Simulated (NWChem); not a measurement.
## Run report: BClF2, single-point calculation

- system: BClF2
- method: B97-D/cc-pVDZ, RKS, dispersion own D2 (NWChem 7.3.0)

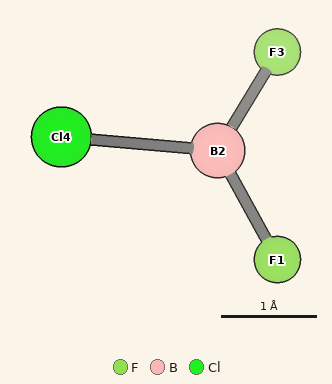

The structure as given in the input (ball-and-stick view, seen at a tilt; atoms are numbered from 1 in the order of the input). Bond lengths as drawn: B–Cl 1.74 Å and B–F 1.31 Å.

**Input**
```
start a
title "BClF2 B97-D"
memory stack 880 mb heap 220 mb global 1100 mb

geometry units angstrom noautosym nocenter noautoz
  F        4.697310       1.939230      -0.099070
  B        4.844020       1.946340      -1.401260
  F        4.114830       1.135060      -2.127140
  Cl       5.989870       3.016730      -2.154790
end

basis spherical bse
  F library cc-pVDZ
  B library cc-pVDZ
  Cl library cc-pVDZ
end

dft
  xc becke97-d
  grid fine
  convergence energy 1e-08
  maxiter 100
  mulliken
  print low
end

task dft energy
```

Machine: 1 thread of Intel Xeon (Granite Rapids), 16 GiB of memory available, shared host.

Run as:
```bash
nwchem a.nw > a.out
```

**The program's output**
```
Northwest Computational Chemistry Package (NWChem) 7.3.0
             --------------------------------------------------------

           Job information
           ---------------

    nwchem branch   = 7.3.0
    use scalapack   = T
    input           = a.nw
    prefix          = a.
    data base       = ./a.db
    status          = startup
    nproc           =        1

           Memory information
           ------------------

    heap     =     28835840 doubles =      220.0 Mbytes
    stack    =    115343357 doubles =      880.0 Mbytes
    global   =    144179200 doubles =     1100.0 Mbytes (distinct from heap & stack)
    total    =    288358397 doubles =     2200.0 Mbytes
    verify   = yes
    hardfail = no

           Directory information
           ---------------------

  0 permanent = .
  0 scratch   = .

                                NWChem Input Module
                                -------------------

                                    BClF2 B97-D
                                    -----------

 Scaling coordinates for geometry "geometry" by  1.889725989
 (inverse scale =  0.529177249)

                             Geometry "geometry" -> ""
                             -------------------------

 Output coordinates in angstroms (scale by  1.889725989 to convert to a.u.)

  No.       Tag          Charge          X              Y              Z
 ---- ---------------- ---------- -------------- -------------- --------------
    1 F                    9.0000     4.69731000     1.93923000    -0.09907000
    2 B                    5.0000     4.84402000     1.94634000    -1.40126000
    3 F                    9.0000     4.11483000     1.13506000    -2.12714000
    4 Cl                  17.0000     5.98987000     3.01673000    -2.15479000

      Atomic Mass
      -----------

      F                 18.998400
      B                 11.009310
      Cl                34.968850

 Effective nuclear repulsion energy (a.u.)     142.1365004305

            Nuclear Dipole moment (a.u.)
            ----------------------------
        X                 Y               Z
 ---------------- ---------------- ----------------
   388.0687432957   167.5898201739  -120.3256945010

            XYZ format geometry
            -------------------
     4
 geometry
 F                     4.69731000     1.93923000    -0.09907000
 B                     4.84402000     1.94634000    -1.40126000
 F                     4.11483000     1.13506000    -2.12714000
 Cl                    5.98987000     3.01673000    -2.15479000

 ==============================================================================
                                internuclear distances
 ------------------------------------------------------------------------------
       center one      |      center two      | atomic units |  angstroms
 ------------------------------------------------------------------------------
    2 B                |   1 F                |     2.47639  |     1.31045
    3 F                |   2 B                |     2.47604  |     1.31027
    4 Cl               |   2 B                |     3.28753  |     1.73969
 ------------------------------------------------------------------------------
                         number of included internuclear distances:          3
 ==============================================================================

 ==============================================================================
                                 internuclear angles
 ------------------------------------------------------------------------------
        center 1       |       center 2       |       center 3       |  degrees
 ------------------------------------------------------------------------------
    1 F                |   2 B                |   3 F                |   119.00
    1 F                |   2 B                |   4 Cl               |   120.50
    3 F                |   2 B                |   4 Cl               |   120.50
 ------------------------------------------------------------------------------
                            number of included internuclear angles:          3
 ==============================================================================

                      Basis "ao basis" -> "" (spherical)
                      -----
  [basis functions not shown]

 Summary of "ao basis" -> "" (spherical)
 ------------------------------------------------------------------------------
       Tag                 Description            Shells   Functions and Types
 ---------------- ------------------------------  ------  ---------------------
 F                          cc-pVDZ                  6       14   3s2p1d
 B                          cc-pVDZ                  6       14   3s2p1d
 Cl                         cc-pVDZ                  8       18   4s3p1d

                                 NWChem DFT Module
                                 -----------------

                                    BClF2 B97-D

  Caching 1-el integrals
   Time after variat. SCF:      0.4

     ---------------------------------------------
      Total Density - Mulliken Population Analysis
     ---------------------------------------------

    Atom       Charge   Shell Charges
 -----------   ------   -------------------------------------------------------
    1 F    9     9.35   2.00  0.91  0.94  3.49  1.99  0.00
    2 B    5     4.06   2.01  0.53  0.15  0.94  0.16  0.27
    3 F    9     9.35   2.00  0.91  0.94  3.49  1.99  0.00
    4 Cl  17    17.25   2.00  2.01  0.94  0.93  6.00  3.12  2.23  0.01
   Time prior to 1st pass:      0.4

           Memory utilization after 1st SCF pass:
           Heap Space remaining (MW):        0.00                  46
          Stack Space remaining (MW):      115.34           115342908

   convergence    iter        energy       DeltaE   RMS-Dens  Diis-err    time
 ---------------- ----- ----------------- --------- --------- ---------  ------
 d= 0,ls=0.0,diis     1   -684.7209466745 -8.27D+02  2.08D-02  7.98D-01     1.2
 d= 0,ls=0.0,diis     2   -684.6260805295  9.49D-02  1.10D-02  2.02D+00     2.0
 d= 0,ls=0.0,diis     3   -684.8126604665 -1.87D-01  1.98D-03  3.53D-02     2.8
 d= 0,ls=0.0,diis     4   -684.8145296354 -1.87D-03  1.03D-03  7.16D-03     3.6
 d= 0,ls=0.0,diis     5   -684.8152426690 -7.13D-04  2.98D-04  7.08D-04     4.4
  Resetting Diis
 d= 0,ls=0.0,diis     6   -684.8153523310 -1.10D-04  2.70D-05  5.24D-06     5.2
 d= 0,ls=0.0,diis     7   -684.8153529922 -6.61D-07  8.40D-06  1.66D-07     5.9
 d= 0,ls=0.0,diis     8   -684.8153529895  2.71D-09  4.66D-06  1.92D-07     6.7

         Total DFT energy =     -684.815352989513
      One electron energy =    -1230.255279544336
           Coulomb energy =      456.598825489852
    Exchange-Corr. energy =      -53.294446483542
 Nuclear repulsion energy =      142.136500430549

    Dispersion correction =       -0.000952882037

 Numeric. integr. density =       40.000000045020

     Total iterative time =      6.3s

     ---------------------------------------------
      Total Density - Mulliken Population Analysis
     ---------------------------------------------

    Atom       Charge   Shell Charges
 -----------   ------   -------------------------------------------------------
    1 F    9     9.05   2.01  0.91  0.93  3.38  1.83  0.01
    2 B    5     4.80   2.01  0.57  0.06  1.52  0.26  0.38
    3 F    9     9.05   2.01  0.91  0.93  3.38  1.83  0.01
    4 Cl  17    17.09   2.00  2.03  0.97  0.89  6.00  3.13  2.03  0.02

     -------------------------------------------
      Total Density - Lowdin Population Analysis
     -------------------------------------------

    Atom       Charge   Shell Charges
 -----------   ------   -------------------------------------------------------
    1 F    9     8.80   1.92  0.90  0.79  3.21  1.98  0.01
    2 B    5     5.65   1.87  0.52  0.29  1.37  0.69  0.91
    3 F    9     8.80   1.92  0.90  0.79  3.21  1.98  0.01
    4 Cl  17    16.75   2.00  1.78  1.03  0.85  5.97  2.96  2.14  0.03

 Task  times  cpu:        6.7s     wall:        6.7s
 Total times  cpu:        6.7s     wall:        6.7s
```

**Key numbers**

| quantity | value |
| --- | --- |
| outcome | converged |
| total energy | −684.815353 hartree |
| dispersion energy | −0.000953 hartree |
| wall time | 7.5 s |
| peak memory | 0.11 GiB |
